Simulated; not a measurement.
## ZrNH5ClO3: geometry relaxation (part 1 of 3)

- system: ZrNH5ClO3, multiplicity 2
- method: UKS PBE/def2-SVP

It belongs to a series of runs on one base structure; here: end point A relaxed. Figures and captions count atoms from 1; the log counts them from 0 in places.

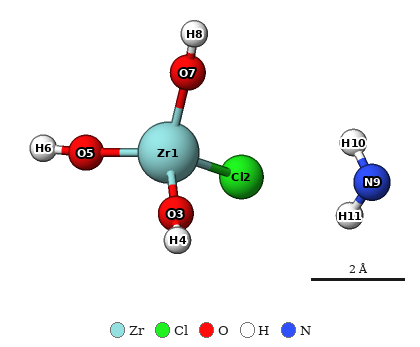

Figure 1. The starting structure (ball-and-stick view, seen at a tilt; atoms are numbered from 1 in the order of the input). Sticks mark near contacts. Bond lengths as drawn: Cl–Zr 2.49 Å, H–N 1.04 to 1.05 Å, H–O 0.97 Å and O–Zr 1.92 Å.

## Input file
```yaml
crystal:
  periodic: [false, false, false]
  atoms:
    - { symbol: Zr, position_ang: [-0.173952, -0.075866, 0.151891] }
    - { symbol: Cl, position_ang: [-0.165483, 0.513459, 2.574967] }
    - { symbol: O, position_ang: [1.63276, -0.235109, -0.476745] }
    - { symbol: H, position_ang: [2.495385, -0.390323, -0.885059] }
    - { symbol: O, position_ang: [-1.082306, 1.316259, -0.810503] }
    - { symbol: H, position_ang: [-1.573144, 1.912887, -1.389667] }
    - { symbol: O, position_ang: [-1.100832, -1.738522, -0.083379] }
    - { symbol: H, position_ang: [-1.510904, -2.580496, -0.318173] }
    - { symbol: "N", position_ang: [0.425913, -0.460567, 5.28223] }
    - { symbol: H, position_ang: [-0.610835, -0.484242, 5.166392] }
    - { symbol: H, position_ang: [0.571399, 0.574021, 5.315546] }
magnetization:
  spin_polarized: true
  initial_magnetization: 1
basis:
  gaussian: { orbitals: def2-SVP }
hamiltonian:
  xc: pbe
relax:
  f_tol: 0.03
  max_steps: 50
output:
  orbitals: {}
```

Run on 4 threads of Arm Neoverse V2, 24 GiB of memory available, shared host.

Run as:
```bash
dft run input.yaml --threads 4 --pin off --max-ram 5120MiB --backend cpu --events-out ev --progress --plain --runs-dir out
```

## What the program printed
```
The last accepted step is kept in [file] (removed where the run ends without a failure and the disk answers)
Engine: dft, aarch64-unknown-linux-gnu
Functional definition: PBE
  parameter kappa = 0.804
  parameter beta = 0.06672455060314922
  exchange = pbe_x(kappa = kappa, mu = beta*pi^2/3)
  correlation = pbe_c(beta = beta)
1364 factors; their error is unknown
mean field evaluation 1: about -21465.4302 eV, gradient 8.7e1 eV
mean field evaluation 2: about -21103.9112 eV, gradient 2.5e2 eV
mean field evaluation 4: about -21494.1237 eV, gradient 2.8e1 eV
mean field evaluation 8: about -21498.1429 eV, gradient 2.4e-1 eV
mean field evaluation 16: about -21498.0976 eV, gradient 4.3e-3 eV
mean field -21498.09760477 eV, -790.0405150412 hartree, gradient 3.3e-5 eV, S^2 0.752455; 0 other end points of the search recorded, 0 dependent functions left out
the calculation of the forces begins
reference -21498.09769281 eV, -790.0405182768 hartree; 33, 32 occupied and 97, 98 virtual orbitals, 1364 factors
relax step   1: F+E_penalty+E_count = -21498.09760477 eV  Δ(F+E_penalty+E_count) = +0.000e0 eV  max|allowed force component| = 9.786e-1 eV/Å  Δτ_max = 0.0000 Å  (34 SCF iters, accepted)
these checks for a lower state are left out or cut short: starts, cluster_reference, orbital_swaps, neighbouring_geometries, increment
1364 factors; their error is unknown
mean field -21498.12679329 eV, -790.0415876997 hartree, gradient 1.6e-5 eV, S^2 0.752598; 0 other end points of the search recorded, 0 dependent functions left out
[... from here on the field's lines of each further geometry are left out, up to the last ...]
relax step   2: F+E_penalty+E_count = -21498.12679329 eV  Δ(F+E_penalty+E_count) = -2.919e-2 eV  max|allowed force component| = 8.009e-1 eV/Å  Δτ_max = 0.1944 Å  (38 SCF iters, accepted)
relax step   3: F+E_penalty+E_count = -21498.13814847 eV  Δ(F+E_penalty+E_count) = -1.136e-2 eV  max|allowed force component| = 1.014e0 eV/Å  Δτ_max = 0.1963 Å  (37 SCF iters, accepted)
relax step   4: F+E_penalty+E_count = -21498.17030236 eV  Δ(F+E_penalty+E_count) = -3.215e-2 eV  max|allowed force component| = 7.873e-2 eV/Å  Δτ_max = 0.0716 Å  (33 SCF iters, accepted)
relax step   5: F+E_penalty+E_count = -21498.17522053 eV  Δ(F+E_penalty+E_count) = -4.918e-3 eV  max|allowed force component| = 1.432e-1 eV/Å  Δτ_max = 0.0988 Å  (33 SCF iters, accepted)
relax step   6: F+E_penalty+E_count = -21498.16585564 eV  Δ(F+E_penalty+E_count) = +9.365e-3 eV  max|allowed force component| = 8.115e-1 eV/Å  Δτ_max = 0.1311 Å  (39 SCF iters, rejected (line search))
relax step   7: F+E_penalty+E_count = -21498.17809474 eV  Δ(F+E_penalty+E_count) = -2.874e-3 eV  max|allowed force component| = 5.508e-2 eV/Å  Δτ_max = 0.0656 Å  (33 SCF iters, accepted)
relax step   8: F+E_penalty+E_count = -21498.17598518 eV  Δ(F+E_penalty+E_count) = +2.110e-3 eV  max|allowed force component| = 4.542e-1 eV/Å  Δτ_max = 0.0976 Å  (33 SCF iters, rejected (line search))
relax step   9: F+E_penalty+E_count = -21498.17954610 eV  Δ(F+E_penalty+E_count) = -1.451e-3 eV  max|allowed force component| = 9.341e-3 eV/Å  Δτ_max = 0.0488 Å  (33 SCF iters, accepted)
relax step  10: F+E_penalty+E_count = -21498.18012067 eV  Δ(F+E_penalty+E_count) = -5.746e-4 eV  max|allowed force component| = 9.566e-2 eV/Å  Δτ_max = 0.0488 Å  (33 SCF iters, accepted)
relax step  11: F+E_penalty+E_count = -21498.18065088 eV  Δ(F+E_penalty+E_count) = -5.302e-4 eV  max|allowed force component| = 9.049e-2 eV/Å  Δτ_max = 0.0331 Å  (33 SCF iters, accepted)
relax step  12: F+E_penalty+E_count = -21498.17973037 eV  Δ(F+E_penalty+E_count) = +9.205e-4 eV  max|allowed force component| = 3.404e-1 eV/Å  Δτ_max = 0.1097 Å  (33 SCF iters, rejected (line search))
relax step  13: F+E_penalty+E_count = -21498.18172886 eV  Δ(F+E_penalty+E_count) = -1.078e-3 eV  max|allowed force component| = 5.823e-2 eV/Å  Δτ_max = 0.0537 Å  (34 SCF iters, accepted)
relax step  14: F+E_penalty+E_count = -21498.18259214 eV  Δ(F+E_penalty+E_count) = -8.633e-4 eV  max|allowed force component| = 5.822e-2 eV/Å  Δτ_max = 0.0544 Å  (33 SCF iters, accepted)
relax step  15: F+E_penalty+E_count = -21498.18343289 eV  Δ(F+E_penalty+E_count) = -8.408e-4 eV  max|allowed force component| = 2.036e-1 eV/Å  Δτ_max = 0.0821 Å  (33 SCF iters, accepted)
relax step  16: F+E_penalty+E_count = -21498.18472898 eV  Δ(F+E_penalty+E_count) = -1.296e-3 eV  max|allowed force component| = 1.374e-1 eV/Å  Δτ_max = 0.0430 Å  (33 SCF iters, accepted)
relax step  17: F+E_penalty+E_count = -21498.18619658 eV  Δ(F+E_penalty+E_count) = -1.468e-3 eV  max|allowed force component| = 1.739e-1 eV/Å  Δτ_max = 0.0944 Å  (32 SCF iters, accepted)
relax step  18: F+E_penalty+E_count = -21498.18638264 eV  Δ(F+E_penalty+E_count) = -1.861e-4 eV  max|allowed force component| = 3.551e-1 eV/Å  Δτ_max = 0.0823 Å  (33 SCF iters, accepted)
relax step  19: F+E_penalty+E_count = -21498.18839772 eV  Δ(F+E_penalty+E_count) = -2.015e-3 eV  max|allowed force component| = 2.975e-1 eV/Å  Δτ_max = 0.0622 Å  (35 SCF iters, accepted)
relax step  20: F+E_penalty+E_count = -21498.19109763 eV  Δ(F+E_penalty+E_count) = -2.700e-3 eV  max|allowed force component| = 9.936e-2 eV/Å  Δτ_max = 0.0393 Å  (35 SCF iters, accepted)
relax step  21: F+E_penalty+E_count = -21498.19155830 eV  Δ(F+E_penalty+E_count) = -4.607e-4 eV  max|allowed force component| = 8.158e-2 eV/Å  Δτ_max = 0.0218 Å  (35 SCF iters, accepted)
relax step  22: F+E_penalty+E_count = -21498.19459656 eV  Δ(F+E_penalty+E_count) = -3.038e-3 eV  max|allowed force component| = 1.063e-1 eV/Å  Δτ_max = 0.1864 Å  (33 SCF iters, accepted)
relax step  23: F+E_penalty+E_count = -21498.19573011 eV  Δ(F+E_penalty+E_count) = -1.134e-3 eV  max|allowed force component| = 4.848e-1 eV/Å  Δτ_max = 0.1604 Å  (33 SCF iters, accepted)
relax step  24: F+E_penalty+E_count = -21498.19968847 eV  Δ(F+E_penalty+E_count) = -3.958e-3 eV  max|allowed force component| = 6.320e-1 eV/Å  Δτ_max = 0.1070 Å  (32 SCF iters, accepted)
relax step  25: F+E_penalty+E_count = -21498.20726931 eV  Δ(F+E_penalty+E_count) = -7.581e-3 eV  max|allowed force component| = 3.368e-1 eV/Å  Δτ_max = 0.0476 Å  (35 SCF iters, accepted)
relax step  26: F+E_penalty+E_count = -21498.22040371 eV  Δ(F+E_penalty+E_count) = -1.313e-2 eV  max|allowed force component| = 1.127e-1 eV/Å  Δτ_max = 0.1952 Å  (34 SCF iters, accepted)
relax step  27: F+E_penalty+E_count = -21498.22669133 eV  Δ(F+E_penalty+E_count) = -6.288e-3 eV  max|allowed force component| = 5.556e-1 eV/Å  Δτ_max = 0.1973 Å  (34 SCF iters, accepted)
relax step  28: F+E_penalty+E_count = -21498.23812157 eV  Δ(F+E_penalty+E_count) = -1.143e-2 eV  max|allowed force component| = 8.245e-1 eV/Å  Δτ_max = 0.1951 Å  (34 SCF iters, accepted)
relax step  29: F+E_penalty+E_count = -21498.24951233 eV  Δ(F+E_penalty+E_count) = -1.139e-2 eV  max|allowed force component| = 8.105e-1 eV/Å  Δτ_max = 0.1917 Å  (34 SCF iters, accepted)
relax step  30: F+E_penalty+E_count = -21498.27163779 eV  Δ(F+E_penalty+E_count) = -2.213e-2 eV  max|allowed force component| = 6.223e-1 eV/Å  Δτ_max = 0.1729 Å  (34 SCF iters, accepted)
relax step  31: F+E_penalty+E_count = -21498.29653878 eV  Δ(F+E_penalty+E_count) = -2.490e-2 eV  max|allowed force component| = 1.044e-1 eV/Å  Δτ_max = 0.1999 Å  (34 SCF iters, accepted)
relax step  32: F+E_penalty+E_count = -21498.31655820 eV  Δ(F+E_penalty+E_count) = -2.002e-2 eV  max|allowed force component| = 1.409e-1 eV/Å  Δτ_max = 0.1969 Å  (35 SCF iters, accepted)
relax step  33: F+E_penalty+E_count = -21498.33667790 eV  Δ(F+E_penalty+E_count) = -2.012e-2 eV  max|allowed force component| = 5.754e-1 eV/Å  Δτ_max = 0.1924 Å  (33 SCF iters, accepted)
relax step  34: F+E_penalty+E_count = -21498.38259823 eV  Δ(F+E_penalty+E_count) = -4.592e-2 eV  max|allowed force component| = 4.766e-1 eV/Å  Δτ_max = 0.1987 Å  (34 SCF iters, accepted)
relax step  35: F+E_penalty+E_count = -21498.46613041 eV  Δ(F+E_penalty+E_count) = -8.353e-2 eV  max|allowed force component| = 6.722e-1 eV/Å  Δτ_max = 0.1951 Å  (34 SCF iters, accepted)
relax step  36: F+E_penalty+E_count = -21498.59320014 eV  Δ(F+E_penalty+E_count) = -1.271e-1 eV  max|allowed force component| = 6.494e-1 eV/Å  Δτ_max = 0.1951 Å  (34 SCF iters, accepted)
relax step  37: F+E_penalty+E_count = -21498.72192120 eV  Δ(F+E_penalty+E_count) = -1.287e-1 eV  max|allowed force component| = 6.158e-1 eV/Å  Δτ_max = 0.1950 Å  (35 SCF iters, accepted)
relax step  38: F+E_penalty+E_count = -21498.80487864 eV  Δ(F+E_penalty+E_count) = -8.296e-2 eV  max|allowed force component| = 6.255e-1 eV/Å  Δτ_max = 0.1954 Å  (37 SCF iters, accepted)
relax step  39: F+E_penalty+E_count = -21498.84829658 eV  Δ(F+E_penalty+E_count) = -4.342e-2 eV  max|allowed force component| = 1.378e0 eV/Å  Δτ_max = 0.1980 Å  (40 SCF iters, accepted)
relax step  40: F+E_penalty+E_count = -21498.93696704 eV  Δ(F+E_penalty+E_count) = -8.867e-2 eV  max|allowed force component| = 5.798e-1 eV/Å  Δτ_max = 0.1995 Å  (35 SCF iters, accepted)
relax step  41: F+E_penalty+E_count = -21498.99629169 eV  Δ(F+E_penalty+E_count) = -5.932e-2 eV  max|allowed force component| = 3.442e-1 eV/Å  Δτ_max = 0.1994 Å  (38 SCF iters, accepted)
relax step  42: F+E_penalty+E_count = -21499.02639219 eV  Δ(F+E_penalty+E_count) = -3.010e-2 eV  max|allowed force component| = 5.573e-1 eV/Å  Δτ_max = 0.1965 Å  (34 SCF iters, accepted)
relax step  43: F+E_penalty+E_count = -21499.03435254 eV  Δ(F+E_penalty+E_count) = -7.960e-3 eV  max|allowed force component| = 4.893e-1 eV/Å  Δτ_max = 0.1758 Å  (34 SCF iters, accepted)
relax step  44: F+E_penalty+E_count = -21499.05914053 eV  Δ(F+E_penalty+E_count) = -2.479e-2 eV  max|allowed force component| = 4.221e-1 eV/Å  Δτ_max = 0.1999 Å  (38 SCF iters, accepted)
relax step  45: F+E_penalty+E_count = -21499.06372850 eV  Δ(F+E_penalty+E_count) = -4.588e-3 eV  max|allowed force component| = 9.538e-2 eV/Å  Δτ_max = 0.1354 Å  (34 SCF iters, accepted)
relax step  46: F+E_penalty+E_count = -21499.07223867 eV  Δ(F+E_penalty+E_count) = -8.510e-3 eV  max|allowed force component| = 4.851e-2 eV/Å  Δτ_max = 0.1299 Å  (33 SCF iters, accepted)
relax step  47: F+E_penalty+E_count = -21499.07382130 eV  Δ(F+E_penalty+E_count) = -1.583e-3 eV  max|allowed force component| = 1.879e-2 eV/Å  Δτ_max = 0.0527 Å  (33 SCF iters, accepted)
relax step  48: F+E_penalty+E_count = -21499.07368677 eV  Δ(F+E_penalty+E_count) = +1.345e-4 eV  max|allowed force component| = 1.861e-1 eV/Å  Δτ_max = 0.0497 Å  (33 SCF iters, rejected (line search))
relax step  49: F+E_penalty+E_count = -21499.07382356 eV  Δ(F+E_penalty+E_count) = -2.262e-6 eV  max|allowed force component| = 1.270e-1 eV/Å  Δτ_max = 0.0243 Å  (34 SCF iters, accepted)
the calculation of the forces begins
reference -21499.07438620 eV, -790.0764110969 hartree; 33, 32 occupied and 97, 98 virtual orbitals, 1364 factors
relax step  50: F+E_penalty+E_count = -21499.07429252 eV  Δ(F+E_penalty+E_count) = -4.690e-4 eV  max|allowed force component| = 1.232e-2 eV/Å  Δτ_max = 0.0212 Å  (35 SCF iters, accepted)
1364 factors; their error is unknown
mean field evaluation 384: about -21499.0742 eV, gradient 1.2e-1 eV
```

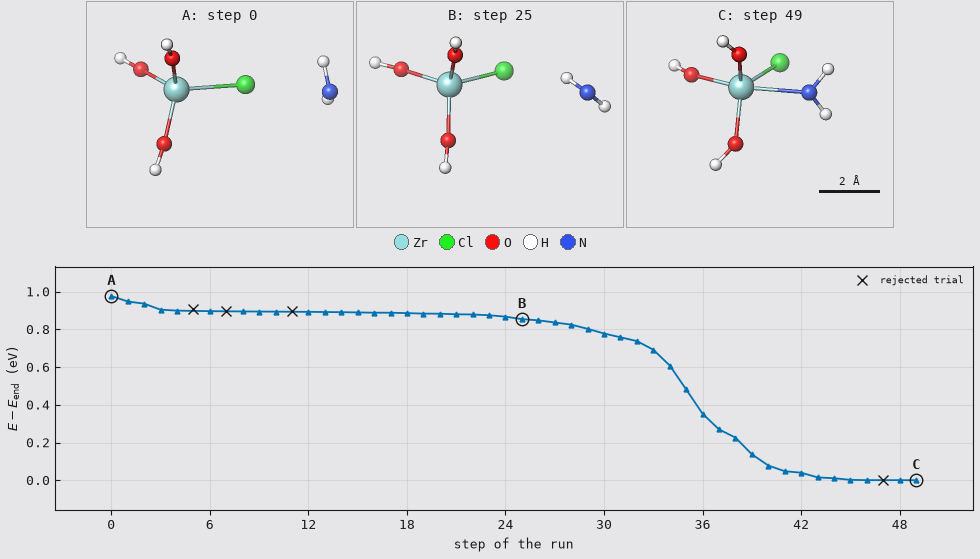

Figure 2. Frames of the relaxation (ball-and-stick view, seen at a tilt) above the curves, on which the letters mark them (the first geometry is step 0 here and step 1 in the log).

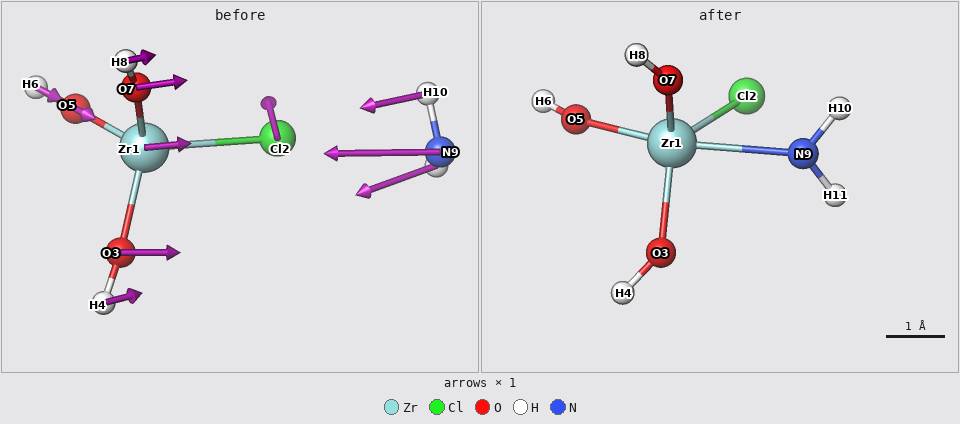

Figure 3. Before (left) and after (right) the relaxation, at one scale (ball-and-stick view, seen at a tilt). The pink arrows give the displacements, at true length. After 49 geometry steps the energy has fallen by 0.977 eV. The largest force component goes from 0.98 to 0.012 eV/Å. The line search rejected the trial steps at points 5, 7, 11, 47 (counted from 0) and went back. The largest move after the best rigid fit is that of N9, 2.07 Å. Largest moves by element: N 2.07 Å, H 1.72 Å, Cl 1.44 Å, O 1.06 Å, Zr 0.84 Å. Distances before and after: Zr1–N9 5.180 → 2.306 Å, Zr1–Cl2 2.494 → 2.544 Å, Zr1–O3 1.920 → 1.952 Å, Zr1–O5 1.921 → 1.943 Å. New bonds form: Zr1–N9 (5.18 → 2.31 Å). Among the angles that change: Zr1–O3–H4 172.4° → 141.1°, Zr1–O7–H8 172.3° → 147.5°, Cl2–Zr1–O5 108.5° → 90.6°. (Atoms are counted from 1 in the order of the input.)

```
mean field -21499.07429252 eV, -790.0764076543 hartree, gradient 1.9e-5 eV, S^2 0.753249; 1 other end points of the search recorded, 0 dependent functions left out
the calculation of the forces begins
reference -21499.07438620 eV, -790.0764110969 hartree; 33, 32 occupied and 97, 98 virtual orbitals, 1364 factors
Total energy: -21499.07438620 eV, -790.0764110969 hartree
Atom 0 at    -0.156787    -0.130633     0.986011 Å, force     0.002107     0.010723    -0.000022 eV/Å
Atom 1 at    -1.011672     1.834933     2.355416 Å, force     0.003496    -0.004767    -0.004331 eV/Å
Atom 2 at     1.756690    -0.353022     0.670735 Å, force     0.001998     0.004477     0.003688 eV/Å
Atom 3 at     2.413383    -0.315582    -0.040755 Å, force     0.000394    -0.002327    -0.001156 eV/Å
Atom 4 at    -0.729874     0.737457    -0.655054 Å, force    -0.000556    -0.006101    -0.001318 eV/Å
Atom 5 at    -1.125793     1.429146    -1.202873 Å, force    -0.003231     0.006377    -0.002390 eV/Å
Atom 6 at    -1.166612    -1.794505     0.976517 Å, force     0.005306     0.002244     0.012321 eV/Å
Atom 7 at    -1.604536    -2.479967     0.452586 Å, force    -0.009906    -0.010667    -0.011969 eV/Å
Atom 8 at     0.179694    -0.286516     3.262212 Å, force     0.000647     0.004920     0.000743 eV/Å
Atom 9 at    -0.558749    -0.518646     3.945986 Å, force     0.000079    -0.000972     0.002034 eV/Å
Atom 10 at     0.912257     0.228836     3.776720 Å, force    -0.000334    -0.003908     0.002402 eV/Å
Dipole moment:     0.106283    -0.219824    -0.076104 e Å
```

## Trajectory as extended XYZ (Å, eV, eV/Å), 50 frames, from step=1 to step=50
```
11
Properties=species:S:1:pos:R:3:forces:R:3 step=1 energy=-21498.09760
Zr   -0.1740   -0.0759    0.1519    0.0194   0.2369   0.8920
Cl   -0.1655    0.5135    2.5750   -0.0418  -0.1398  -0.9786
O     1.6328   -0.2351   -0.4767    0.0119  -0.0140  -0.0169
H     2.4954   -0.3903   -0.8851   -0.0253   0.0137   0.0134
O    -1.0823    1.3163   -0.8105    0.0162  -0.0443   0.0151
H    -1.5731    1.9129   -1.3897   -0.0073   0.0256  -0.0270
O    -1.1008   -1.7385   -0.0834    0.0122   0.0244  -0.0032
H    -1.5109   -2.5805   -0.3182   -0.0201  -0.0421  -0.0068
N     0.4259   -0.4606    5.2822    0.0915  -0.0584   0.1231
H    -0.6108   -0.4842    5.1664   -0.0707  -0.0089  -0.0063
H     0.5714    0.5740    5.3155    0.0139   0.0068  -0.0047
11
Properties=species:S:1:pos:R:3:forces:R:3 step=2 energy=-21498.12679
Zr   -0.1804   -0.0639    0.1539   -0.0236  -0.1161  -0.7076
Cl   -0.2008    0.5535    2.4219   -0.0046   0.1957   0.7479
O     1.6265   -0.2267   -0.4728    0.1630  -0.0237  -0.0185
H     2.4894   -0.3820   -0.8796   -0.0199   0.0157   0.0116
O    -1.0848    1.3165   -0.8278   -0.0701   0.0785  -0.0705
H    -1.5686    1.9078   -1.4192    0.0157  -0.0033   0.0023
O    -1.1008   -1.7315   -0.0796   -0.0731  -0.1376   0.0185
H    -1.5063   -2.5773   -0.3116    0.0006   0.0086   0.0072
N     0.4215   -0.4929    5.4738   -0.4260   0.8009  -0.2811
H    -0.5968   -0.4951    5.1756    0.4427  -0.1168   0.1448
H     0.6091    0.5431    5.2928   -0.0047  -0.7018   0.1454
11
Properties=species:S:1:pos:R:3:forces:R:3 step=3 energy=-21498.13815
Zr   -0.1900   -0.0548    0.1174   -0.0065   0.0026  -0.0739
Cl   -0.2110    0.5743    2.4350   -0.0026   0.0174   0.0682
O     1.6281   -0.2174   -0.4864   -0.0038  -0.0136   0.0104
H     2.4967   -0.3707   -0.8813   -0.0076   0.0122   0.0020
O    -1.0946    1.3212   -0.8747   -0.0013  -0.0264  -0.0104
H    -1.5746    1.9098   -1.4715    0.0044   0.0096  -0.0085
O    -1.1082   -1.7309   -0.0905    0.0100   0.0078   0.0075
H    -1.5119   -2.5814   -0.3086   -0.0024   0.0029   0.0024
N     0.3795   -0.4692    5.6642   -0.5208   1.0136  -0.8564
H    -0.5659   -0.5198    5.1648    0.6180  -0.1354   0.4060
H     0.6599    0.4904    5.2594   -0.0873  -0.8907   0.4527
11
Properties=species:S:1:pos:R:3:forces:R:3 step=4 energy=-21498.17030
Zr   -0.1985   -0.0418    0.1415    0.0079  -0.0046  -0.0087
Cl   -0.2258    0.5887    2.4691   -0.0127   0.0139  -0.0787
O     1.6219   -0.2105   -0.4527   -0.0215  -0.0022   0.0243
H     2.4916   -0.3589   -0.8467   -0.0006   0.0069  -0.0021
O    -1.0961    1.3155   -0.8829   -0.0042  -0.0131   0.0122
H    -1.5621    1.8971   -1.4980    0.0100  -0.0008   0.0017
O    -1.1095   -1.7221   -0.0589    0.0098   0.0200   0.0131
H    -1.5117   -2.5739   -0.2741   -0.0019  -0.0003  -0.0007
N     0.3580   -0.4514    5.6161    0.0265  -0.0180   0.0543
H    -0.5507   -0.5434    5.1069   -0.0033   0.0112  -0.0128
H     0.6908    0.4523    5.2073   -0.0100  -0.0131  -0.0026
11
Properties=species:S:1:pos:R:3:forces:R:3 step=5 energy=-21498.17522
Zr   -0.2111   -0.0379    0.1261   -0.0292   0.0610   0.1432
Cl   -0.2709    0.6668    2.4287   -0.0034   0.0032  -0.0075
O     1.6163   -0.2090   -0.4297    0.1078  -0.0148  -0.0458
H     2.4896   -0.3295   -0.8249    0.0094   0.0014   0.0015
O    -1.1045    1.2942   -0.9259    0.0012  -0.0023  -0.0142
H    -1.5388    1.8984   -1.5392   -0.0446   0.0621  -0.0674
O    -1.1139   -1.7233   -0.0327   -0.0425  -0.0921  -0.0200
H    -1.5186   -2.5745   -0.2450   -0.0068  -0.0072   0.0029
N     0.3451   -0.4672    5.6613    0.0117  -0.0301   0.0536
H    -0.5230   -0.5622    5.0871   -0.0386  -0.0167  -0.0272
H     0.7379    0.3956    5.2216    0.0351   0.0355  -0.0190
```

The PBE/def2-SVP relaxation behind this (11 atoms in its input) took 2.8 min of wall time on 4 threads of Arm Neoverse V2. The machine was shared, so the time is rough. The program was a development build.
